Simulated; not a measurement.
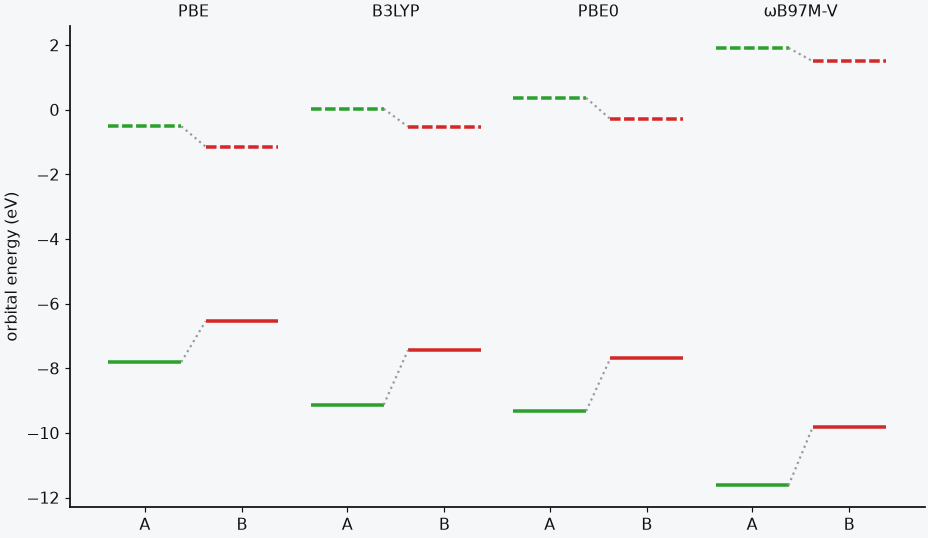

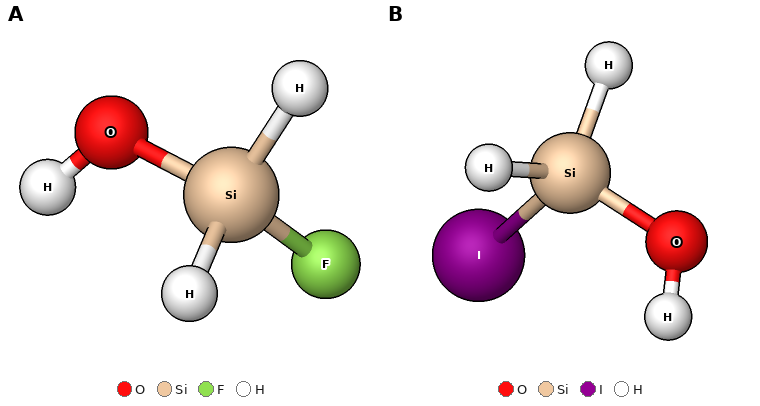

One change: A, SiH₃OF (SMILES O[SiH2]F), becomes B, SiH₃OI (SMILES O[SiH2]I). F on Si is replaced by I. HOMO (solid) and LUMO (dashed) computed in def2-TZVPP at PBE0-D4/def2-TZVP geometries, both minima by their frequencies, gas phase. Empty levels above zero depend strongly on the basis.

### What does the change do to HOMO and LUMO?

PBE: the HOMO rises by 1.26 eV, the LUMO falls by 0.63 eV, and the separation goes from 7.30 to 5.40 eV. B3LYP: the HOMO rises by 1.69 eV, the LUMO falls by 0.56 eV, and the separation goes from 9.16 to 6.92 eV. PBE0: the HOMO rises by 1.63 eV, the LUMO falls by 0.66 eV, and the separation goes from 9.69 to 7.40 eV. ωB97M-V: the HOMO rises by 1.81 eV, the LUMO falls by 0.41 eV, and the separation goes from 13.54 to 11.32 eV.

### Do the functionals agree on the effect?

They agree on the direction for both levels; the HOMO shift lies between 1.26 and 1.81 eV and the LUMO shift between −0.66 and −0.41 eV, while the separations themselves differ by up to 6.2 eV between functionals.

Caveats: core potentials past krypton; spin-orbit coupling is left out, and with I it can shift these values.
